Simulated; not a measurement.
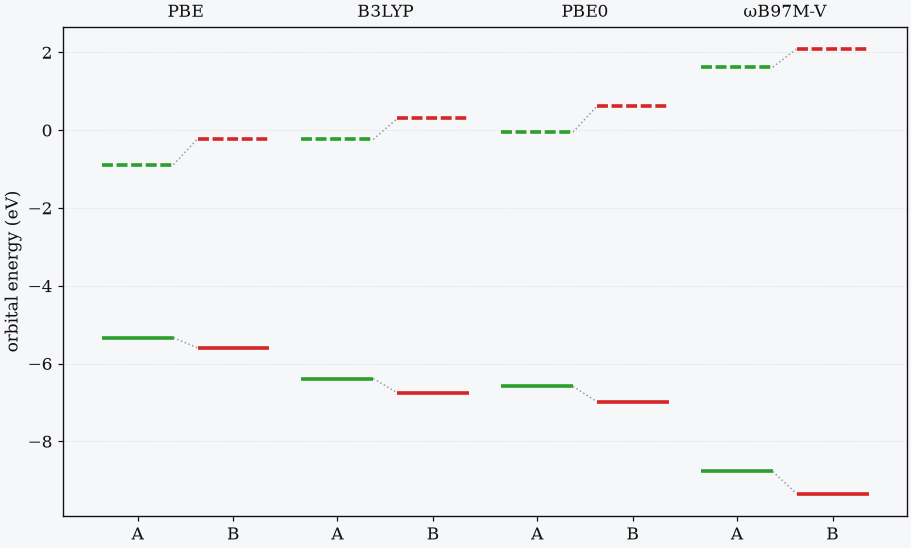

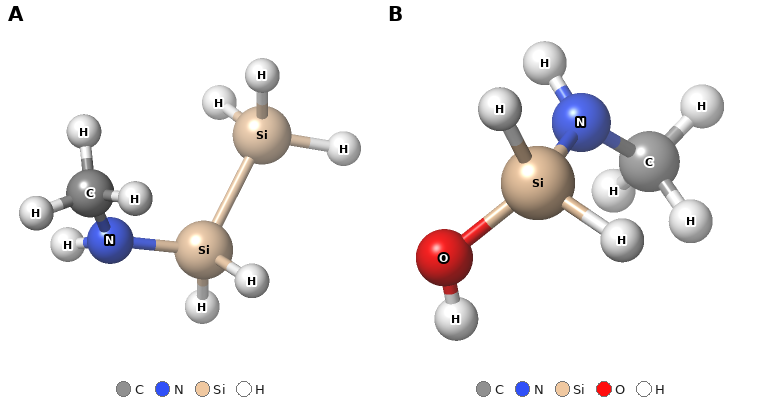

One change: A, CH₉NSi₂ (SMILES CN[SiH2][SiH3]), becomes B, CH₇NOSi (SMILES CN[SiH2]O). SiH₃ on Si is replaced by OH. HOMO (solid) and LUMO (dashed) computed in def2-TZVPP at PBE0-D4/def2-TZVP geometries, both minima by their frequencies, gas phase. Empty levels above zero depend strongly on the basis.

What does the change do to HOMO and LUMO?

Answer. PBE: the HOMO falls by 0.26 eV, the LUMO rises by 0.66 eV, and the separation goes from 4.45 to 5.37 eV. B3LYP: the HOMO falls by 0.37 eV, the LUMO rises by 0.54 eV, and the separation goes from 6.15 to 7.05 eV. PBE0: the HOMO falls by 0.40 eV, the LUMO rises by 0.66 eV, and the separation goes from 6.54 to 7.60 eV. ωB97M-V: the HOMO falls by 0.58 eV, the LUMO rises by 0.47 eV, and the separation goes from 10.40 to 11.44 eV.

Do the functionals agree on the effect?

Answer. They agree on the direction for both levels; the HOMO shift lies between −0.58 and −0.26 eV and the LUMO shift between 0.47 and 0.66 eV, while the separations themselves differ by up to 6.1 eV between functionals.

Known limits of this run: one conformer of each flexible molecule.
